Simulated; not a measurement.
# The band structure of puckered GeS 3 layers in an electric field

Puckered GeS 3 layers, with a = 3.982 Å and b = 3.701 Å in the plane. Computed with LDA (a plane-wave cutoff of 420 eV and 10 × 12 × 1 k-points). The field stands at right angles to the layer. Each panel has its zero at its own valence-band top.

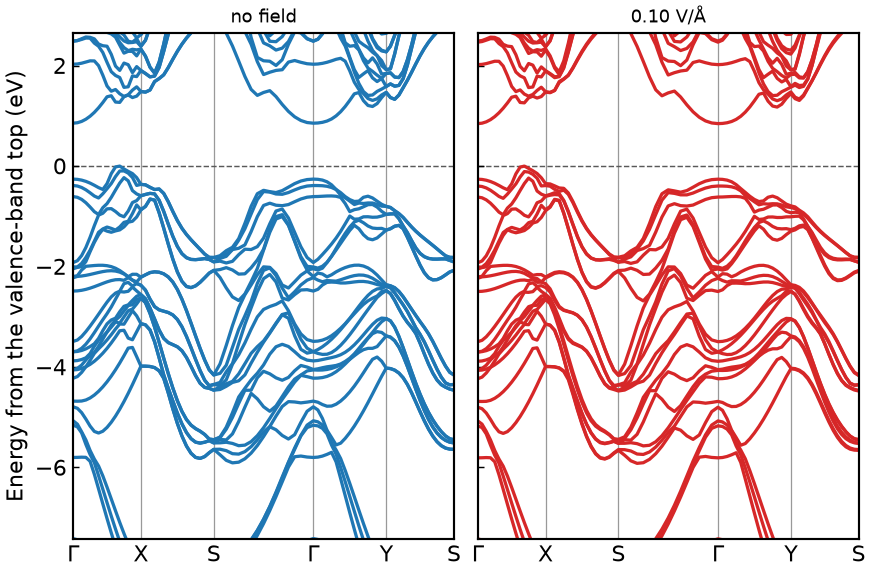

```
   field  gap on the path (eV)  smallest vertical gap (eV)                                     valence top  conduction bottom
no field                  0.85                        1.11  between X and Γ (about 31 % of the way from X)                  Γ
0.10 V/Å                  0.85                        1.11  between X and Γ (about 31 % of the way from X)                  Γ
```

The gap on this path changes by less than 0.01 eV. LDA as a rule gives too small a gap, so the measured one is probably larger. Spin–orbit coupling isn't included.

What the underlying runs cost (LDA, GeS, 12 atoms, k-mesh 10×12×1, cutoff 420 eV), all on 4 threads of Intel Xeon Platinum 8559C (Emerald Rapids), shared host:

| run | wall time |
| --- | --- |
| SCF, bands and DOS | 65 s |
| SCF and bands | 44 s |
